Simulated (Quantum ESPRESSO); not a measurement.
# Gd L₃ ELNES/XANES of GdAlO3 (Pm-3m) from DFT, part 2 of 3

What does one-electron theory with a core hole give for the Gd L₃ edge of GdAlO3 (Pm-3m)?

Quantum ESPRESSO 7.5; X-ray absorption near-edge structure, plane-wave PAW PBEsol, one-electron final states by a Lanczos continued fraction.

So far. Step 2 (The field without a hole): The mesh shows a gap of 2.94 eV, so the hole is first treated in a charged cell, without the excited electron. Step 3 (Spectrum without a core hole, Gd atom 1): Main maxima below 30 eV (height): 3.4 eV (2.36), 14.3 eV (0.68) and 29.2 eV (1.15). At an L edge the dipole rule selects empty d (and weakly s) states on the absorber, and the strong line at the onset measures the empty part of its d band.

### 5. The atom with a core hole

Level of this step: all-electron atom with a core hole and its PAW potential, PBEsol, scalar-relativistic (Quantum ESPRESSO).

The final state has one core electron fewer, so a PAW data set is made for an atom with that hole.

File Gd.pbesol-spdn-kjpaw-2pch.ld1.in:

```
&input
   title='Gd', zed=64., rel=1, iswitch=3, dft='PBESOL',
   config='1s2 2s2 2p5 3s2 3p6 3d10 4s2 4p6 4d10 5s2 5p6 4f7.0 5d2 6s1.5 6p0.5'
/
&inputp
   file_pseudopw='Gd.pbesol-spdn-kjpaw-2pch.UPF', author='',
   lpaw=.true.,
   pseudotype=3,
   lloc=-1,
   rcloc=2.0,
   which_augfun='PSQ',
   rmatch_augfun_nc=.true.,
   nlcc=.true.,
   new_core_ps=.true.,
   rcore=1.1,
   tm=.true.,
   zval=12,
   lgipaw_reconstruction=.true., use_paw_as_gipaw=.true.
/
6
5S  1  0  2.00  0.00  1.30  1.70  0.0
6S  2  0  1.50  0.00  1.30  1.70  0.0
5P  2  1  6.00  0.00  1.30  1.80  0.0
6P  3  1  0.50  0.00  1.30  1.80  0.0
5D  3  2  2.00  0.00  1.30  2.00  0.0
5D  3  2  0.00  2.00  1.30  2.00  0.0
```

Run with:

```sh
> ld1.x < Gd.pbesol-spdn-kjpaw-2pch.ld1.in > Gd.pbesol-spdn-kjpaw-2pch.ld1.out
```

The log of the run:

```text
     [... banner and references ...]
PAW data will be used for GIPAW calculation
     --------------------------- All-electron run ----------------------------

     Gd
     scalar relativistic calculation

     atomic number is 64.00
     dft =PBESOL   lsd =0 sic =0 latt =0  beta=0.20 tr2=1.0E-14
     Exchange-correlation= PBESOL
                           (   1   4  10   8   0   0   0)
     mesh =1263 r(mesh) = 101.10069 a.u. xmin = -7.00 dx = 0.01250
     1 Ry =  13.60569312 eV, c = 137.03599908

     n l     nl                  e(Ry)          e(Ha)          e(eV)
     1 0     1S 1( 2.00)     -3701.5605     -1850.7803    -50362.2968
     2 0     2S 1( 2.00)      -620.0528      -310.0264     -8436.2485
     2 1     2P 1( 5.00)      -554.4511      -277.2255     -7543.6914
[...]
3 2     3D 1(10.00)       -91.5283       -45.7642     -1245.3060
[...]
4 2     4D 1(10.00)       -11.9610        -5.9805      -162.7377
[...]
final scf error:  2.5E-15 reached in  38 iterations

     Etot =  -21987.795230 Ry,  -10993.897615 Ha, -299159.194345 eV

     Ekin =   23626.281761 Ry,   11813.140880 Ha,  321451.939273 eV
     Encl =  -53620.126003 Ry,  -26810.063001 Ha, -729538.979608 eV
     Eh   =    8480.844604 Ry,    4240.422302 Ha,  115387.769106 eV
     Exc  =    -474.795592 Ry,    -237.397796 Ha,   -6459.923117 eV

     normalization and overlap integrals

     s(1S/1S) =  1.000000  <r> =   0.0219  <r2> =    0.0007  r(max) =   0.0140
     s(1S/2S) = -0.023050
     s(1S/3S) = -0.010042
     s(1S/4S) = -0.004852
[...]
s(2S/2S) =  1.000000  <r> =   0.0928  <r2> =    0.0102  r(max) =   0.0784
[...]
normalization and overlap integrals

[...]
s(3D/3D) =  1.000000  <r> =   0.2169  <r2> =    0.0552  r(max) =   0.1766
     s(3D/4D) = -0.001296
     s(3D/5D) = -0.000301
[...]
s(4S/6S) = -0.000174
[...]
s(4P/6P) = -0.000108
     s(4D/4D) =  1.000000  <r> =   0.6183  <r2> =    0.4430  r(max) =   0.5440
     s(4D/5D) = -0.000223
     s(5S/5S) =  1.000000  <r> =   1.2975  <r2> =    1.8923  r(max) =   1.1660
     s(5S/6S) = -0.000094
     s(5P/5P) =  1.000000  <r> =   1.5034  <r2> =    2.5646  r(max) =   1.3213
     s(5P/6P) = -0.000054
     s(4F/4F) =  1.000000  <r> =   0.7867  <r2> =    0.7901  r(max) =   0.5440
     s(5D/5D) =  1.000000  <r> =   2.4666  <r2> =    7.3885  r(max) =   1.8060
     s(6S/6S) =  1.000000  <r> =   3.7671  <r2> =   16.1106  r(max) =   3.2095
     s(6P/6P) =  1.000000  <r> =   5.2375  <r2> =   31.6913  r(max) =   4.2786

     ------------------------ End of All-electron run ------------------------

     ---------------------- Testing the pseudopotential ----------------------

     Gd
     scalar relativistic calculation

     atomic number is 64.00   valence charge is 12.00
     dft = SLA  PW   PSX  PSC   lsd =0 sic =0 latt =0  beta=0.20 tr2=1.0E-14
     mesh =1263 r(mesh) = 101.10069 xmin = -7.00 dx = 0.01250

     n l     nl             e AE (Ry)        e PS (Ry)    De AE-PS (Ry)
[...]
3 1     6P   1( 0.50)       -0.12400       -0.12400       -0.00000
     3 2     5D   1( 2.00)       -0.30767       -0.30766       -0.00001

     eps = 8.9E-15  iter =  6

     Etot =  -21987.795230 Ry,  -10993.897615 Ha, -299159.194345 eV
     Etotps =  -546.753076 Ry,    -273.376538 Ha,   -7438.954561 eV

     Ekin =     161.796317 Ry,      80.898158 Ha,    2201.351032 eV
     Encl =    -301.358807 Ry,    -150.679404 Ha,   -4100.195453 eV
     Ehrt =      67.605151 Ry,      33.802575 Ha,     919.814937 eV
     Ecxc =    -474.795736 Ry,    -237.397868 Ha,   -6459.925077 eV
     (Ecc =     -46.306293 Ry,     -23.153147 Ha,    -630.029218 eV)

     ---------------------- End of pseudopotential test ----------------------
```

The job ended after 1.1 s (1 MPI rank of Intel Xeon Platinum 8559C (Emerald Rapids), shared host; peak memory 0.12 GiB).

### 6. Supercell with FCH, Gd atom 1

The holes are 5.3 Å apart. The excited electron is left out and a uniform background balances the charge.

File scf.in:

```
&control
   calculation='scf', prefix='x', pseudo_dir='../pp', outdir='tmp', tprnfor=.true.
/
&system
   ibrav=0, nat=10, ntyp=4, nbnd=36
   ecutwfc=47, ecutrho=360
   occupations='fixed'
   tot_charge=1
/
&electrons
   conv_thr=1.0e-07, electron_maxstep=120
   mixing_beta=0.5
/
ATOMIC_SPECIES
Gd0 1.0 Gd.pbesol-spdn-kjpaw-2pch.UPF
Gd 1.0 Gd.pbesol-spdn-kjpaw.UPF
Al 1.0 Al.pbesol-nl-kjpaw.UPF
O 1.0 O.pbesol-n-kjpaw.UPF
CELL_PARAMETERS angstrom
  3.73532800 0.00000000 3.73532800
  0.00000000 3.73532800 3.73532800
  -3.73532800 -3.73532800 0.00000000
ATOMIC_POSITIONS crystal
Gd0  0.00000000 0.00000000 0.00000000
Gd   0.50000000 0.50000000 0.50000000
Al   0.25000000 0.25000000 0.75000000
Al   0.75000000 0.75000000 0.25000000
O    0.00000000 0.00000000 0.50000000
O    0.50000000 0.50000000 0.00000000
O    0.50000000 0.00000000 0.00000000
O    0.00000000 0.50000000 0.50000000
O    0.00000000 0.50000000 0.00000000
O    0.50000000 0.00000000 0.50000000
K_POINTS automatic
4 4 4 0 0 0
```

Run with:

```sh
> OMP_NUM_THREADS=1 mpirun --oversubscribe --bind-to none -np 4 pw.x -nk 4 -in scf.in > scf.out
```

The log of the run:

```text
     [... banner and references ...]
[banner, memory and clock lines left out]
using ibrav=0 with symmetry is DISCOURAGED, use correct ibrav instead

     G-vector sticks info

     bravais-lattice index     =            0
     lattice parameter (alat)  =       9.9826  a.u.
     unit-cell volume          =     703.4169 (a.u.)^3
     number of atoms/cell      =           10
     number of atomic types    =            4
     number of electrons       =        64.00
     number of Kohn-Sham states=           36
     kinetic-energy cutoff     =      47.0000  Ry
     charge density cutoff     =     360.0000  Ry
     scf convergence threshold =      1.0E-07
     mixing beta               =       0.5000
     number of iterations used =            8  plain     mixing
     Exchange-correlation= SLA  PW   PSX  PSC
                           (   1   4  10   8   0   0   0)

     celldm(1)=   9.982576  celldm(2)=   0.000000  celldm(3)=   0.000000
     celldm(4)=   0.000000  celldm(5)=   0.000000  celldm(6)=   0.000000

     crystal axes: (cart. coord. in units of alat)
               a(1) = (   0.707107   0.000000   0.707107 )
               a(2) = (   0.000000   0.707107   0.707107 )
               a(3) = (  -0.707107  -0.707107   0.000000 )

     reciprocal axes: (cart. coord. in units 2 pi/alat)
               b(1) = (  0.707107 -0.707107  0.707107 )
               b(2) = ( -0.707107  0.707107  0.707107 )
               b(3) = ( -0.707107 -0.707107  0.707107 )

     PseudoPot. #1 for Gd:     Pseudo is Projector augmented-wave + core cor, Zval = 12.0

     PseudoPot. #2 for Gd:     Pseudo is Projector augmented-wave + core cor, Zval = 11.0

[...]
Davidson diagonalization with overlap
     ethr =  4.86E-10,  avg # of iterations =  2.0

     total energy              =   -1423.14611485 Ry
     estimated scf accuracy    <       0.00000089 Ry

     iteration # 13     ecut=    47.00 Ry     beta= 0.50
     Davidson diagonalization with overlap
     ethr =  4.86E-10,  avg # of iterations =  5.8

     End of self-consistent calculation

          k = 0.0000 0.0000 0.0000 (  3839 PWs)   bands (ev):

   -37.7376 -31.1056 -14.2029 -14.2029 -14.2029  -8.7532  -8.7532  -8.7532
    -7.4234  -5.6834  -5.6834  -5.6834  -4.8934  -4.8934   3.5868   6.2510
     6.2510   6.2510   7.4024   7.4024   7.4024   9.7134   9.7134   9.8483
     9.8483   9.8483  10.7921  10.7921  10.7921  11.3052  11.3052  11.3052
    12.9417  12.9417  13.8269  13.8270

     [... bands of 7 further k-points ...]

     highest occupied, lowest unoccupied level (ev):    11.3052   12.9417

!    total energy              =   -1423.14611503 Ry
     total all-electron energy =    -46395.316196 Ry
     estimated scf accuracy    <       0.00000004 Ry

     The total energy is the sum of the following terms:
     one-electron contribution =     -22.08169153 Ry
     hartree contribution      =      58.29120847 Ry
     xc contribution           =    -172.46314752 Ry
     ewald contribution        =    -323.09307555 Ry
     one-center paw contrib.   =    -963.79940891 Ry

     convergence has been achieved in  13 iterations

     Forces acting on atoms (cartesian axes, Ry/au):

     atom    1 type  1   force =     0.00000000    0.00000000    0.00000000
     atom    2 type  2   force =     0.00000000    0.00000000    0.00000000
     atom    3 type  3   force =    -0.00000000    0.00000000    0.00000000
[...]
atom    9 type  4   force =     0.00000000   -0.00000000    0.00000000
     atom   10 type  4   force =     0.00000000    0.00000000   -0.00000000

     Total force =     0.000000     Total SCF correction =     0.000000

     XML data file, charge density, pseudopotentials, collected wavefunctions
```

It took 19 s on 4 MPI ranks; peak memory 0.19 GiB.

Energy with the hole: -631240.434 eV, cores included.

### 7. Spectrum with FCH, Gd atom 1

The Lanczos recursion gives the spectrum without computing empty bands; each polarisation needs a run of its own on the full k mesh. xe0 is set between filled and empty states, and states below it are cut. The file of filecore holds the core orbital, taken from the hole-free data set.

File xspectra.in:

```
&input_xspectra
   calculation='xanes_dipole', edge='L3'
   prefix='x', outdir='tmp', xiabs=1, xe0=12.1234
   xonly_plot=.false., x_save_file='xanes.sav'
   xniter=3000, xcheck_conv=20, xerror=0.005
   xcoordcrys=.false., xepsilon(1)=1, xepsilon(2)=0, xepsilon(3)=0
/
&plot
   xnepoint=501, xemin=-10, xemax=70, terminator=.true., cut_occ_states=.true.
   xgamma=0.4
/
&pseudos
   filecore='../Gd.wfc'
/
&cut_occ
   cut_desmooth=0.1, cut_stepl=0.05, cut_stepu=0.05, cut_ierror=1e-5
/
4 4 4 0 0 0
```

Run with:

```sh
> OMP_NUM_THREADS=1 mpirun --oversubscribe --bind-to none -np 4 xspectra.x -nk 4 -in xspectra.in > xspectra.out
```

The log of the run:

```text
     [... banner and references ...]
Reading input_file

     calculation: xanes_dipole

     xepsilon  [cartesian coordinates]:   1.000000   0.000000   0.000000

     xonly_plot: FALSE
        => complete calculation: Lanczos + spectrum plot

     filecore (core-wavefunction file): ../Gd.wfc

     main plot parameters:
        cut_occ_states: TRUE
        gamma_mode:  constant
        -> using xgamma [eV]:  0.40
        xemin [eV]: -10.00
        xemax [eV]:  70.00
        xnepoint:  501
        xe0 [eV]:  12.123400 (energy zero read in input file)

     WARNING: variable ef_r is obsolete

                      Reading SCF save directory: x.save

     tmp/x.save/

     Exchange-correlation= PBESOL
                           (   1   4  10   8   0   0   0)

     G-vector sticks info

                           Getting the Fermi energy

     From SCF save directory:
        ehomo [eV]:   11.3052 (highest occupied level)
        elumo [eV]:   12.9417 (lowest occupied level)
        ef    [eV]:   11.3052

     -> ef (in eV) will be written in x_save_file

                           Energy zero of the spectrum

     -> ef will NOT be used as energy zero of the spectrum
       (because xe0 read in input file)

     G-vector sticks info

     bravais-lattice index     =            0
     lattice parameter (alat)  =       9.9826  a.u.
     unit-cell volume          =     703.4169 (a.u.)^3
     number of atoms/cell      =           10
     number of atomic types    =            4
     number of electrons       =        64.00
     number of Kohn-Sham states=           36
     kinetic-energy cutoff     =      47.0000  Ry
     charge density cutoff     =     360.0000  Ry
     Exchange-correlation= PBESOL
                           (   1   4  10   8   0   0   0)

     celldm(1)=   9.982576  celldm(2)=   0.000000  celldm(3)=   0.000000
     celldm(4)=   0.000000  celldm(5)=   0.000000  celldm(6)=   0.000000

     crystal axes: (cart. coord. in units of alat)
               a(1) = (   0.707107   0.000000   0.707107 )
               a(2) = (   0.000000   0.707107   0.707107 )
               a(3) = (  -0.707107  -0.707107   0.000000 )

     reciprocal axes: (cart. coord. in units 2 pi/alat)
               b(1) = (  0.707107 -0.707107  0.707107 )
               b(2) = ( -0.707107  0.707107  0.707107 )
               b(3) = ( -0.707107 -0.707107  0.707107 )

     PseudoPot. #1 for Gd:     Pseudo is Projector augmented-wave + core cor, Zval = 12.0

     PseudoPot. #2 for Gd:     Pseudo is Projector augmented-wave + core cor, Zval = 11.0

     PseudoPot. #3 for Al:     Pseudo is Projector augmented-wave + core cor, Zval =  3.0

     ../pp/O.pbesol-n-kjpaw.UPF
     Pseudo is Projector augmented-wave + core cor, Zval =  6.0
     Shape of augmentation charge: PSQ
     Using radial grid of 1095 points,  4 beta functions with:
                l(1) =   0
                l(2) =   0
                l(3) =   1
                l(4) =   1
     Q(r) pseudized with 0 coefficients

     atomic species   valence    mass     pseudopotential
     Gd0              12.00     1.00000     Gd( 1.00)
     Gd               11.00     1.00000     Gd( 1.00)
     Al                3.00     1.00000     Al( 1.00)
     O                 6.00     1.00000     O ( 1.00)

     48 Sym. Ops., with inversion, found

   Cartesian axes

     site n.     atom                  positions (alat units)
         1        Gd0    tau(   1) = (   0.0000000   0.0000000   0.0000000  )
         2        Gd     tau(   2) = (   0.0000000   0.0000000   0.7071068  )
         3        Al     tau(   3) = (  -0.3535534  -0.3535534   0.3535534  )
         4        Al     tau(   4) = (   0.3535534   0.3535534   1.0606602  )
         5        O      tau(   5) = (  -0.3535534  -0.3535534   0.0000000  )
         6        O      tau(   6) = (   0.3535534   0.3535534   0.7071068  )
         7        O      tau(   7) = (   0.3535534   0.0000000   0.3535534  )
         8        O      tau(   8) = (  -0.3535534   0.0000000   0.3535534  )
[...]
k(    5) = (  -0.1767767   0.1767767   0.1767767), wk =   0.0312500
[...]
k(   62) = (  -0.1767767  -0.1767767   1.2374369), wk =   0.0312500
        k(   63) = (  -0.3535534  -0.3535534   1.4142136), wk =   0.0312500
        k(   64) = (  -0.5303301  -0.5303301   1.5909903), wk =   0.0312500

     Dense  grid:    81211 G-vectors     FFT dimensions: (  64,  64,  64)

     Smooth grid:    30731 G-vectors     FFT dimensions: (  45,  45,  45)

     The potential is recalculated from file :
     tmp/x.save/charge-density

     Starting wfcs are   58 atomic wfcs
     Checking if some PAW data can be deallocated...

               Reading core wavefunction file for the absorbing atom

     ../Gd.wfc successfully read

                              Attributing the PAW radii
                     for the absorbing atom [units: Bohr radius]

        PAW proj 1: r_paw(l= 0)= 2.55  (1.5*r_cut)
        PAW proj 2: r_paw(l= 0)= 2.55  (1.5*r_cut)
        PAW proj 3: r_paw(l= 1)= 2.70  (1.5*r_cut)
        PAW proj 4: r_paw(l= 1)= 2.70  (1.5*r_cut)
        PAW proj 5: r_paw(l= 2)= 3.00  (1.5*r_cut)
        PAW proj 6: r_paw(l= 2)= 3.00  (1.5*r_cut)

        NB: The calculation will not necessary use all these r_paw values.
            - For a edge in the electric-dipole approximation,
              only the r_paw(l=1) values are used.
            - For a K edge in the electric-quadrupole approximation,
              only the r_paw(l=2) values are used.

            - For a L2 or L3 edge in the electric-quadrupole approximation,

              all projectors (s, p and d) are used.

                          Starting XANES calculation
                     in the electric dipole approximation
     Method of calculation based on the Lanczos recursion algorithm
        - STEP 1: Construction of a kpoint-dependent Lanczos basis,
          in which the Hamiltonian is tridiagonal (each 'iter'
          corresponds to the calculation of one more Lanczos vector)
        - STEP 2: Calculation of the cross-section as a continued fraction
          averaged over the k-points.

     ... Begin STEP 1 ...

        Radial transition matrix element(s) used in the calculation of the
        initial vector of the Lanczos basis (|tilde{phi}_abs> normalized)
l =  2    Radial matrix element proj. ( 1)=    0.00670134
l =  2    Radial matrix element proj. ( 2)=    0.01030871
l =  0    Radial matrix element proj. ( 1)=    0.00225994
l =  0    Radial matrix element proj. ( 2)=    0.00234273
NB: the    16 k-point are not all listed below because npool=  4

               Lanczos Number                 1  of            4

        |-------------------------------------------------------------
        ! k-point #     1:  ( 0.0000,  0.0000,  0.0000),  0.0312,   1
        |-------------------------------------------------------------
        |   Norm of the initial Lanczos vector: 0.54017242E-02
        |   Estimated error at iter     20:   1.00533811
        |   Estimated error at iter     40:   0.58036602
        |   Estimated error at iter     60:   0.33598426
        |   Estimated error at iter     80:   0.27589203
        |   Estimated error at iter    100:   0.14944833
[...]
!   => CONVERGED at iter    180 with error=  0.00169122
        |-------------------------------------------------------------
        ! k-point #     2:  (-0.1768, -0.1768,  0.1768),  0.0312,   1
        |-------------------------------------------------------------
        |   Norm of the initial Lanczos vector: 0.54017204E-02
[...]
|   Estimated error at iter    420:   0.00649165
        |   Estimated error at iter    440:   0.00607542
        |   Estimated error at iter    460:   0.00982980
        !   => CONVERGED at iter    480 with error=  0.00386407
        |-------------------------------------------------------------
     [... 61 further k-points ...]
        ! k-point #    16:  (-1.0607,  0.0000,  1.0607),  0.0312,   1
        |-------------------------------------------------------------
        |   Norm of the initial Lanczos vector: 0.54017223E-02

     Results of STEP 1 successfully written in x_save_file
     x_save_file name:
     ->  xanes.sav
     x_save_file version:  2

     ... End STEP 1 ...

     ... Begin STEP 2 ...

     The spectrum is calculated using the following parameters:
        xe0 [eV]:   12.1234
        the occupied states are elimintate from the spectrum
        xemin [eV]: -10.00
        xemax [eV]:  70.00
        xnepoint:  501
        constant broadening parameter [eV]:    0.400
        Core level energy [eV]:  -7243.
         (from electron binding energy of neutral atoms in X-ray data booklet)

     Cross-section successfully written in xanes.dat

     ... End STEP 2 ...

                                END JOB XSpectra
```

It took 65 s on 4 MPI ranks; peak memory 0.14 GiB.

The Gd L₃ spectrum, Gd atom 1, full core hole (charged cell) (energy from the lowest empty level; intensity scaled to a mean of 1 over the first 20 eV; folded afterwards to Lorentzian half width 2 eV; the points at xe0, where the cut of filled states can leave a spike, are interpolated):

```csv
E (eV),intensity
-2.0,0.67
-0.5,1.28
1.0,2.33
2.5,2.67
4.0,1.83
5.5,1.05
7.0,0.68
8.5,0.52
10.0,0.48
11.5,0.50
13.0,0.56
14.5,0.60
16.0,0.59
17.5,0.58
19.0,0.59
20.5,0.61
22.0,0.64
23.5,0.70
25.0,0.81
26.5,0.96
28.0,1.01
29.5,0.99
31.0,0.93
```

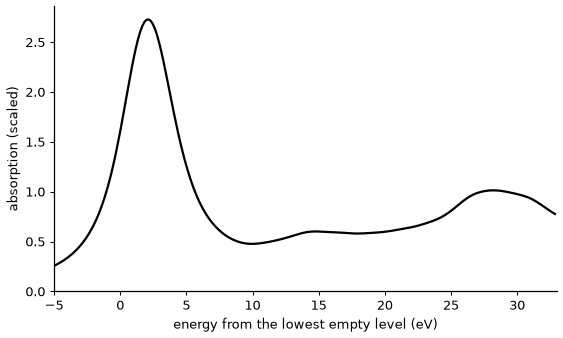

The Gd L₃ edge, Gd atom 1, full core hole (charged cell): main maxima at 2.1 and 28.2 eV.

Main maxima below 30 eV (height): 2.1 eV (2.73) and 28.2 eV (1.01). 

(Continued in part 3 of 3.)

[Banner, clock and machine lines of the logs are left out without a mark of their own.]

[Logs are printed without paths, hosts, clocks, repeated set-up lines and the standing remarks that a program may print on its own settings, such as how far it seeks lower states.]

[Hosts, paths, dates, database ids (printed as entryN), source tags and the programs' standing remarks are cut or masked in the printed files.]

[Lists of maxima count a maximum above −3 eV only where it reaches 4 % of the highest in the window and stands out from its surroundings by 2 % of it (1.5 % where it reaches 55 %); shoulders and weaker maxima are passed over, and of the rest the first, up to two pre-edge ones and the few strongest are named.]
